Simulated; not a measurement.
## Run report: Si$_{2}$NH$_{8}$OF, molecular dynamics (part 1 of 4)

- system: Si$_{2}$NH$_{8}$OF
- method: RKS PBE/def2-SVP

It belongs to a series of runs on one base structure; here: dynamics from the highest image of the converged band. Figures and captions count atoms from 1; the log counts them from 0 in places.

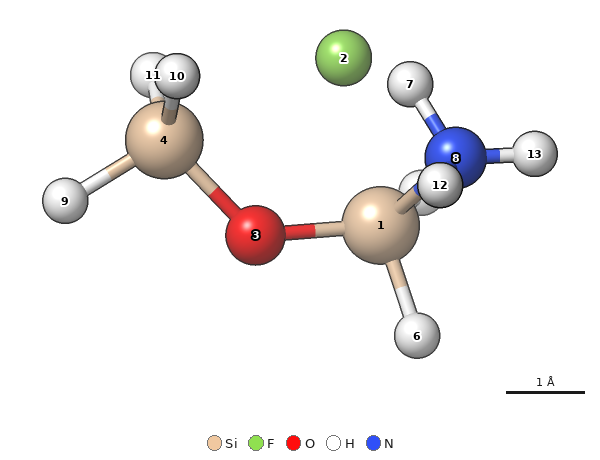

**Figure 1.** The starting structure (ball-and-stick view, seen at a tilt; atoms are numbered from 1 in the order of the input). Bond lengths as drawn: H–N 1.03 to 1.17 Å, H–Si 1.49 to 1.51 Å, N–Si 1.90 Å and O–Si 1.66 to 1.71 Å.

## Input
```yaml
crystal:
  periodic: [false, false, false]
  atoms:
    - { symbol: Si, position_ang: [-0.163591, -0.596283, -1.060326] }
    - { symbol: F, position_ang: [0.893561, 1.134705, -0.170803] }
    - { symbol: O, position_ang: [-1.28571, -0.197288, 0.098631] }
    - { symbol: Si, position_ang: [-1.313838, 1.146887, 1.149635] }
    - { symbol: H, position_ang: [0.07866, 0.186585, -2.310509] }
    - { symbol: H, position_ang: [-0.662792, -1.949125, -1.510301] }
    - { symbol: H, position_ang: [1.571212, 0.031649, 0.010092] }
    - { symbol: "N", position_ang: [1.491372, -1.095659, -0.27763] }
    - { symbol: H, position_ang: [-2.671452, 1.028194, 1.795187] }
    - { symbol: H, position_ang: [-0.303511, 1.028672, 2.255161] }
    - { symbol: H, position_ang: [-1.25931, 2.471224, 0.452307] }
    - { symbol: H, position_ang: [1.411463, -1.764298, 0.500286] }
    - { symbol: H, position_ang: [2.214037, -1.425162, -0.931832] }
basis:
  gaussian: { orbitals: def2-SVP }
hamiltonian:
  xc: pbe
md:
  timestep: 0.5
  n_steps: 200
  ensemble: nve
  temperature: 300.0
  initial_velocities: maxwell_boltzmann
  seed: 9604
```

Hardware: 2 threads of Intel Xeon (Granite Rapids), 16 GiB of memory available, shared host.

Launched with:
```bash
dft run input.yaml --threads 2 --pin off --max-ram 3072MiB --backend cpu --events-out ev --progress --plain --runs-dir out
```

## What the program printed
```
Engine: dft, x86_64-unknown-linux-gnu
Functional definition: PBE
  parameter kappa = 0.804
  parameter beta = 0.06672455060314922
  exchange = pbe_x(kappa = kappa, mu = beta*pi^2/3)
  correlation = pbe_c(beta = beta)
1319 factors; their error is unknown
mean field evaluation 1: about -22106.6514 eV, gradient 7.6e1 eV
mean field evaluation 2: about -22073.9259 eV, gradient 1.5e2 eV
mean field evaluation 4: about -22116.8214 eV, gradient 1.1e1 eV
mean field evaluation 8: about -22117.0618 eV, gradient 2.4e-1 eV
mean field evaluation 16: about -22116.9705 eV, gradient 2.1e-4 eV
mean field -22116.97047419 eV, -812.7836735056 hartree, gradient 7.4e-5 eV, S^2 0.000000; 0 other end points of the search recorded, 0 dependent functions left out
the calculation of the forces begins
reference -22116.97051544 eV, -812.7836750212 hartree; 30, 30 occupied and 88, 88 virtual orbitals, 1319 factors
md step     0: t =     0.00 fs  T =   300.0 K  F+E_penalty+E_count = -22116.97047419 eV  E_kin = 0.426558 eV  conserved = -22116.54391620 eV  (27 SCF iters)
these checks for a lower state are left out or cut short: starts, cluster_reference, orbital_swaps, neighbouring_geometries, increment
1319 factors; their error is unknown
mean field -22116.95859150 eV, -812.7832368245 hartree, gradient 1.0e-5 eV, S^2 0.000000; 0 other end points of the search recorded, 0 dependent functions left out
the calculation of the forces begins
reference -22116.95863280 eV, -812.7832383422 hartree; 30, 30 occupied and 88, 88 virtual orbitals, 1319 factors
md step     1: t =     0.50 fs  T =   291.8 K  F+E_penalty+E_count = -22116.95859150 eV  E_kin = 0.414933 eV  conserved = -22116.54365852 eV  (31 SCF iters)
[... from here on the SCF iterations and repeated set-up lines of each step are left out, up to the last step ...]
md step     2: t =     1.00 fs  T =   269.7 K  F+E_penalty+E_count = -22116.92663542 eV  E_kin = 0.383522 eV  conserved = -22116.54311322 eV  (31 SCF iters)
md step     3: t =     1.50 fs  T =   239.6 K  F+E_penalty+E_count = -22116.88308244 eV  E_kin = 0.340621 eV  conserved = -22116.54246156 eV  (31 SCF iters)
md step     4: t =     2.00 fs  T =   208.4 K  F+E_penalty+E_count = -22116.83822563 eV  E_kin = 0.296358 eV  conserved = -22116.54186748 eV  (31 SCF iters)
md step     5: t =     2.50 fs  T =   182.9 K  F+E_penalty+E_count = -22116.80150112 eV  E_kin = 0.260039 eV  conserved = -22116.54146234 eV  (31 SCF iters)
md step     6: t =     3.00 fs  T =   167.4 K  F+E_penalty+E_count = -22116.77934749 eV  E_kin = 0.238014 eV  conserved = -22116.54133306 eV  (32 SCF iters)
md step     7: t =     3.50 fs  T =   163.4 K  F+E_penalty+E_count = -22116.77380264 eV  E_kin = 0.232292 eV  conserved = -22116.54151104 eV  (31 SCF iters)
md step     8: t =     4.00 fs  T =   168.9 K  F+E_penalty+E_count = -22116.78205973 eV  E_kin = 0.240106 eV  conserved = -22116.54195378 eV  (31 SCF iters)
md step     9: t =     4.50 fs  T =   179.1 K  F+E_penalty+E_count = -22116.79722033 eV  E_kin = 0.254684 eV  conserved = -22116.54253584 eV  (31 SCF iters)
md step    10: t =     5.00 fs  T =   188.0 K  F+E_penalty+E_count = -22116.81034863 eV  E_kin = 0.267291 eV  conserved = -22116.54305756 eV  (31 SCF iters)
md step    11: t =     5.50 fs  T =   190.1 K  F+E_penalty+E_count = -22116.81362272 eV  E_kin = 0.270329 eV  conserved = -22116.54329332 eV  (31 SCF iters)
md step    12: t =     6.00 fs  T =   183.3 K  F+E_penalty+E_count = -22116.80375760 eV  E_kin = 0.260659 eV  conserved = -22116.54309836 eV  (31 SCF iters)
md step    13: t =     6.50 fs  T =   169.8 K  F+E_penalty+E_count = -22116.78402867 eV  E_kin = 0.241483 eV  conserved = -22116.54254580 eV  (31 SCF iters)
md step    14: t =     7.00 fs  T =   155.4 K  F+E_penalty+E_count = -22116.76293797 eV  E_kin = 0.220971 eV  conserved = -22116.54196714 eV  (32 SCF iters)
md step    15: t =     7.50 fs  T =   145.9 K  F+E_penalty+E_count = -22116.74916370 eV  E_kin = 0.207409 eV  conserved = -22116.54175453 eV  (31 SCF iters)
md step    16: t =     8.00 fs  T =   143.3 K  F+E_penalty+E_count = -22116.74578002 eV  E_kin = 0.203741 eV  conserved = -22116.54203935 eV  (31 SCF iters)
md step    17: t =     8.50 fs  T =   144.7 K  F+E_penalty+E_count = -22116.74836084 eV  E_kin = 0.205786 eV  conserved = -22116.54257519 eV  (28 SCF iters)
md step    18: t =     9.00 fs  T =   144.6 K  F+E_penalty+E_count = -22116.74857268 eV  E_kin = 0.205602 eV  conserved = -22116.54297096 eV  (31 SCF iters)
md step    19: t =     9.50 fs  T =   138.6 K  F+E_penalty+E_count = -22116.74001150 eV  E_kin = 0.197020 eV  conserved = -22116.54299158 eV  (31 SCF iters)
md step    20: t =    10.00 fs  T =   126.1 K  F+E_penalty+E_count = -22116.72189908 eV  E_kin = 0.179245 eV  conserved = -22116.54265422 eV  (31 SCF iters)
md step    21: t =    10.50 fs  T =   110.4 K  F+E_penalty+E_count = -22116.69904322 eV  E_kin = 0.156910 eV  conserved = -22116.54213352 eV  (31 SCF iters)
md step    22: t =    11.00 fs  T =    96.8 K  F+E_penalty+E_count = -22116.67928285 eV  E_kin = 0.137649 eV  conserved = -22116.54163341 eV  (31 SCF iters)
md step    23: t =    11.50 fs  T =    90.7 K  F+E_penalty+E_count = -22116.67032771 eV  E_kin = 0.129020 eV  conserved = -22116.54130816 eV  (31 SCF iters)
md step    24: t =    12.00 fs  T =    95.7 K  F+E_penalty+E_count = -22116.67726535 eV  E_kin = 0.136028 eV  conserved = -22116.54123759 eV  (31 SCF iters)
md step    25: t =    12.50 fs  T =   112.4 K  F+E_penalty+E_count = -22116.70121926 eV  E_kin = 0.159788 eV  conserved = -22116.54143097 eV  (32 SCF iters)
md step    26: t =    13.00 fs  T =   138.8 K  F+E_penalty+E_count = -22116.73914430 eV  E_kin = 0.197299 eV  conserved = -22116.54184544 eV  (31 SCF iters)
md step    27: t =    13.50 fs  T =   170.3 K  F+E_penalty+E_count = -22116.78450442 eV  E_kin = 0.242102 eV  conserved = -22116.54240258 eV  (31 SCF iters)
md step    28: t =    14.00 fs  T =   200.9 K  F+E_penalty+E_count = -22116.82858342 eV  E_kin = 0.285593 eV  conserved = -22116.54299067 eV  (31 SCF iters)
md step    29: t =    14.50 fs  T =   224.3 K  F+E_penalty+E_count = -22116.86235612 eV  E_kin = 0.318897 eV  conserved = -22116.54345960 eV  (31 SCF iters)
md step    30: t =    15.00 fs  T =   235.8 K  F+E_penalty+E_count = -22116.87892697 eV  E_kin = 0.335293 eV  conserved = -22116.54363380 eV  (31 SCF iters)
md step    31: t =    15.50 fs  T =   234.1 K  F+E_penalty+E_count = -22116.87620091 eV  E_kin = 0.332812 eV  conserved = -22116.54338871 eV  (31 SCF iters)
md step    32: t =    16.00 fs  T =   222.1 K  F+E_penalty+E_count = -22116.85858060 eV  E_kin = 0.315800 eV  conserved = -22116.54278078 eV  (31 SCF iters)
md step    33: t =    16.50 fs  T =   206.6 K  F+E_penalty+E_count = -22116.83585943 eV  E_kin = 0.293755 eV  conserved = -22116.54210469 eV  (31 SCF iters)
md step    34: t =    17.00 fs  T =   194.7 K  F+E_penalty+E_count = -22116.81862302 eV  E_kin = 0.276877 eV  conserved = -22116.54174599 eV  (31 SCF iters)
md step    35: t =    17.50 fs  T =   190.3 K  F+E_penalty+E_count = -22116.81251039 eV  E_kin = 0.270634 eV  conserved = -22116.54187600 eV  (31 SCF iters)
md step    36: t =    18.00 fs  T =   192.3 K  F+E_penalty+E_count = -22116.81569854 eV  E_kin = 0.273391 eV  conserved = -22116.54230802 eV  (29 SCF iters)
md step    37: t =    18.50 fs  T =   196.1 K  F+E_penalty+E_count = -22116.82158769 eV  E_kin = 0.278894 eV  conserved = -22116.54269360 eV  (31 SCF iters)
md step    38: t =    19.00 fs  T =   197.8 K  F+E_penalty+E_count = -22116.82398681 eV  E_kin = 0.281177 eV  conserved = -22116.54281023 eV  (31 SCF iters)
md step    39: t =    19.50 fs  T =   195.5 K  F+E_penalty+E_count = -22116.82062369 eV  E_kin = 0.277962 eV  conserved = -22116.54266190 eV  (31 SCF iters)
md step    40: t =    20.00 fs  T =   190.5 K  F+E_penalty+E_count = -22116.81331615 eV  E_kin = 0.270925 eV  conserved = -22116.54239088 eV  (31 SCF iters)
md step    41: t =    20.50 fs  T =   185.5 K  F+E_penalty+E_count = -22116.80593804 eV  E_kin = 0.263788 eV  conserved = -22116.54215053 eV  (32 SCF iters)
md step    42: t =    21.00 fs  T =   182.9 K  F+E_penalty+E_count = -22116.80204969 eV  E_kin = 0.260015 eV  conserved = -22116.54203478 eV  (32 SCF iters)
md step    43: t =    21.50 fs  T =   183.8 K  F+E_penalty+E_count = -22116.80335110 eV  E_kin = 0.261285 eV  conserved = -22116.54206567 eV  (32 SCF iters)
md step    44: t =    22.00 fs  T =   187.8 K  F+E_penalty+E_count = -22116.80923522 eV  E_kin = 0.267019 eV  conserved = -22116.54221672 eV  (32 SCF iters)
md step    45: t =    22.50 fs  T =   193.2 K  F+E_penalty+E_count = -22116.81715762 eV  E_kin = 0.274716 eV  conserved = -22116.54244135 eV  (31 SCF iters)
md step    46: t =    23.00 fs  T =   197.4 K  F+E_penalty+E_count = -22116.82338536 eV  E_kin = 0.280694 eV  conserved = -22116.54269115 eV  (31 SCF iters)
md step    47: t =    23.50 fs  T =   197.6 K  F+E_penalty+E_count = -22116.82384188 eV  E_kin = 0.280931 eV  conserved = -22116.54291084 eV  (31 SCF iters)
md step    48: t =    24.00 fs  T =   191.3 K  F+E_penalty+E_count = -22116.81509038 eV  E_kin = 0.272069 eV  conserved = -22116.54302131 eV  (32 SCF iters)
md step    49: t =    24.50 fs  T =   177.8 K  F+E_penalty+E_count = -22116.79566057 eV  E_kin = 0.252743 eV  conserved = -22116.54291786 eV  (31 SCF iters)
md step    50: t =    25.00 fs  T =   158.3 K  F+E_penalty+E_count = -22116.76763231 eV  E_kin = 0.225106 eV  conserved = -22116.54252609 eV  (31 SCF iters)
md step    51: t =    25.50 fs  T =   137.6 K  F+E_penalty+E_count = -22116.73758810 eV  E_kin = 0.195681 eV  conserved = -22116.54190721 eV  (31 SCF iters)
md step    52: t =    26.00 fs  T =   122.4 K  F+E_penalty+E_count = -22116.71541580 eV  E_kin = 0.174091 eV  conserved = -22116.54132525 eV  (32 SCF iters)
md step    53: t =    26.50 fs  T =   118.9 K  F+E_penalty+E_count = -22116.71019530 eV  E_kin = 0.169067 eV  conserved = -22116.54112787 eV  (32 SCF iters)
md step    54: t =    27.00 fs  T =   129.1 K  F+E_penalty+E_count = -22116.72502196 eV  E_kin = 0.183543 eV  conserved = -22116.54147869 eV  (30 SCF iters)
md step    55: t =    27.50 fs  T =   149.4 K  F+E_penalty+E_count = -22116.75465898 eV  E_kin = 0.212467 eV  conserved = -22116.54219219 eV  (28 SCF iters)
md step    56: t =    28.00 fs  T =   172.6 K  F+E_penalty+E_count = -22116.78828609 eV  E_kin = 0.245406 eV  conserved = -22116.54287983 eV  (31 SCF iters)
md step    57: t =    28.50 fs  T =   191.3 K  F+E_penalty+E_count = -22116.81530109 eV  E_kin = 0.272063 eV  conserved = -22116.54323763 eV  (30 SCF iters)
md step    58: t =    29.00 fs  T =   201.7 K  F+E_penalty+E_count = -22116.83001356 eV  E_kin = 0.286815 eV  conserved = -22116.54319824 eV  (30 SCF iters)
md step    59: t =    29.50 fs  T =   203.9 K  F+E_penalty+E_count = -22116.83286388 eV  E_kin = 0.289979 eV  conserved = -22116.54288521 eV  (31 SCF iters)
md step    60: t =    30.00 fs  T =   201.3 K  F+E_penalty+E_count = -22116.82867138 eV  E_kin = 0.286183 eV  conserved = -22116.54248841 eV  (30 SCF iters)
md step    61: t =    30.50 fs  T =   198.0 K  F+E_penalty+E_count = -22116.82372000 eV  E_kin = 0.281550 eV  conserved = -22116.54217008 eV  (31 SCF iters)
md step    62: t =    31.00 fs  T =   197.7 K  F+E_penalty+E_count = -22116.82318854 eV  E_kin = 0.281170 eV  conserved = -22116.54201815 eV  (31 SCF iters)
md step    63: t =    31.50 fs  T =   202.3 K  F+E_penalty+E_count = -22116.82966100 eV  E_kin = 0.287606 eV  conserved = -22116.54205507 eV  (31 SCF iters)
md step    64: t =    32.00 fs  T =   211.3 K  F+E_penalty+E_count = -22116.84274813 eV  E_kin = 0.300503 eV  conserved = -22116.54224473 eV  (31 SCF iters)
md step    65: t =    32.50 fs  T =   223.0 K  F+E_penalty+E_count = -22116.85961178 eV  E_kin = 0.317092 eV  conserved = -22116.54251932 eV  (31 SCF iters)
md step    66: t =    33.00 fs  T =   234.4 K  F+E_penalty+E_count = -22116.87605214 eV  E_kin = 0.333257 eV  conserved = -22116.54279505 eV  (31 SCF iters)
md step    67: t =    33.50 fs  T =   242.6 K  F+E_penalty+E_count = -22116.88788518 eV  E_kin = 0.344905 eV  conserved = -22116.54298017 eV  (30 SCF iters)
md step    68: t =    34.00 fs  T =   245.8 K  F+E_penalty+E_count = -22116.89242168 eV  E_kin = 0.349434 eV  conserved = -22116.54298759 eV  (32 SCF iters)
md step    69: t =    34.50 fs  T =   244.1 K  F+E_penalty+E_count = -22116.88983760 eV  E_kin = 0.347076 eV  conserved = -22116.54276157 eV  (31 SCF iters)
md step    70: t =    35.00 fs  T =   240.2 K  F+E_penalty+E_count = -22116.88393306 eV  E_kin = 0.341588 eV  conserved = -22116.54234499 eV  (31 SCF iters)
md step    71: t =    35.50 fs  T =   238.7 K  F+E_penalty+E_count = -22116.88128455 eV  E_kin = 0.339348 eV  conserved = -22116.54193638 eV  (32 SCF iters)
md step    72: t =    36.00 fs  T =   243.5 K  F+E_penalty+E_count = -22116.88809821 eV  E_kin = 0.346276 eV  conserved = -22116.54182202 eV  (31 SCF iters)
md step    73: t =    36.50 fs  T =   255.9 K  F+E_penalty+E_count = -22116.90593877 eV  E_kin = 0.363784 eV  conserved = -22116.54215502 eV  (31 SCF iters)
md step    74: t =    37.00 fs  T =   272.0 K  F+E_penalty+E_count = -22116.92954448 eV  E_kin = 0.386761 eV  conserved = -22116.54278353 eV  (28 SCF iters)
md step    75: t =    37.50 fs  T =   285.4 K  F+E_penalty+E_count = -22116.94912339 eV  E_kin = 0.405781 eV  conserved = -22116.54334249 eV  (31 SCF iters)
md step    76: t =    38.00 fs  T =   290.0 K  F+E_penalty+E_count = -22116.95579724 eV  E_kin = 0.412270 eV  conserved = -22116.54352674 eV  (31 SCF iters)
md step    77: t =    38.50 fs  T =   283.4 K  F+E_penalty+E_count = -22116.94626156 eV  E_kin = 0.402986 eV  conserved = -22116.54327581 eV  (31 SCF iters)
md step    78: t =    39.00 fs  T =   268.1 K  F+E_penalty+E_count = -22116.92388546 eV  E_kin = 0.381137 eV  conserved = -22116.54274859 eV  (31 SCF iters)
md step    79: t =    39.50 fs  T =   249.1 K  F+E_penalty+E_count = -22116.89644221 eV  E_kin = 0.354256 eV  conserved = -22116.54218628 eV  (31 SCF iters)
md step    80: t =    40.00 fs  T =   232.6 K  F+E_penalty+E_count = -22116.87247045 eV  E_kin = 0.330690 eV  conserved = -22116.54178092 eV  (31 SCF iters)
md step    81: t =    40.50 fs  T =   222.7 K  F+E_penalty+E_count = -22116.85827031 eV  E_kin = 0.316655 eV  conserved = -22116.54161516 eV  (31 SCF iters)
md step    82: t =    41.00 fs  T =   221.4 K  F+E_penalty+E_count = -22116.85650858 eV  E_kin = 0.314830 eV  conserved = -22116.54167811 eV  (31 SCF iters)
md step    83: t =    41.50 fs  T =   228.1 K  F+E_penalty+E_count = -22116.86628891 eV  E_kin = 0.324375 eV  conserved = -22116.54191401 eV  (32 SCF iters)
md step    84: t =    42.00 fs  T =   240.3 K  F+E_penalty+E_count = -22116.88399494 eV  E_kin = 0.341737 eV  conserved = -22116.54225836 eV  (31 SCF iters)
md step    85: t =    42.50 fs  T =   254.4 K  F+E_penalty+E_count = -22116.90436480 eV  E_kin = 0.361728 eV  conserved = -22116.54263690 eV  (30 SCF iters)
md step    86: t =    43.00 fs  T =   266.4 K  F+E_penalty+E_count = -22116.92176091 eV  E_kin = 0.378817 eV  conserved = -22116.54294402 eV  (29 SCF iters)
md step    87: t =    43.50 fs  T =   273.5 K  F+E_penalty+E_count = -22116.93188024 eV  E_kin = 0.388838 eV  conserved = -22116.54304256 eV  (30 SCF iters)
md step    88: t =    44.00 fs  T =   275.0 K  F+E_penalty+E_count = -22116.93382496 eV  E_kin = 0.391001 eV  conserved = -22116.54282364 eV  (30 SCF iters)
md step    89: t =    44.50 fs  T =   273.8 K  F+E_penalty+E_count = -22116.93157981 eV  E_kin = 0.389257 eV  conserved = -22116.54232285 eV  (29 SCF iters)
md step    90: t =    45.00 fs  T =   275.3 K  F+E_penalty+E_count = -22116.93321728 eV  E_kin = 0.391418 eV  conserved = -22116.54179975 eV  (30 SCF iters)
md step    91: t =    45.50 fs  T =   285.0 K  F+E_penalty+E_count = -22116.94684235 eV  E_kin = 0.405206 eV  conserved = -22116.54163640 eV  (30 SCF iters)
md step    92: t =    46.00 fs  T =   304.5 K  F+E_penalty+E_count = -22116.97493378 eV  E_kin = 0.432887 eV  conserved = -22116.54204688 eV  (30 SCF iters)
md step    93: t =    46.50 fs  T =   329.4 K  F+E_penalty+E_count = -22117.01128509 eV  E_kin = 0.468431 eV  conserved = -22116.54285451 eV  (28 SCF iters)
md step    94: t =    47.00 fs  T =   351.7 K  F+E_penalty+E_count = -22117.04367269 eV  E_kin = 0.500080 eV  conserved = -22116.54359285 eV  (30 SCF iters)
md step    95: t =    47.50 fs  T =   363.5 K  F+E_penalty+E_count = -22117.06074918 eV  E_kin = 0.516896 eV  conserved = -22116.54385336 eV  (30 SCF iters)
md step    96: t =    48.00 fs  T =   362.0 K  F+E_penalty+E_count = -22117.05820744 eV  E_kin = 0.514669 eV  conserved = -22116.54353857 eV  (30 SCF iters)
md step    97: t =    48.50 fs  T =   349.9 K  F+E_penalty+E_count = -22117.04042815 eV  E_kin = 0.497573 eV  conserved = -22116.54285548 eV  (30 SCF iters)
md step    98: t =    49.00 fs  T =   334.4 K  F+E_penalty+E_count = -22117.01753504 eV  E_kin = 0.475401 eV  conserved = -22116.54213449 eV  (31 SCF iters)
md step    99: t =    49.50 fs  T =   322.7 K  F+E_penalty+E_count = -22117.00043711 eV  E_kin = 0.458794 eV  conserved = -22116.54164338 eV  (31 SCF iters)
md step   100: t =    50.00 fs  T =   320.1 K  F+E_penalty+E_count = -22116.99669409 eV  E_kin = 0.455204 eV  conserved = -22116.54149027 eV  (31 SCF iters)
md step   101: t =    50.50 fs  T =   328.5 K  F+E_penalty+E_count = -22117.00872357 eV  E_kin = 0.467085 eV  conserved = -22116.54163892 eV  (31 SCF iters)
md step   102: t =    51.00 fs  T =   346.2 K  F+E_penalty+E_count = -22117.03422095 eV  E_kin = 0.492238 eV  conserved = -22116.54198266 eV  (32 SCF iters)
md step   103: t =    51.50 fs  T =   369.5 K  F+E_penalty+E_count = -22117.06774197 eV  E_kin = 0.525331 eV  conserved = -22116.54241073 eV  (31 SCF iters)
md step   104: t =    52.00 fs  T =   393.6 K  F+E_penalty+E_count = -22117.10244823 eV  E_kin = 0.559615 eV  conserved = -22116.54283304 eV  (30 SCF iters)
```

Time and hardware: the PBE/def2-SVP dynamics run behind this (13 atoms in its input) took 4.1 min (wall time) on 2 threads of Intel Xeon 6975P-C (Granite Rapids). The machine was shared with other jobs. The program was a development build.
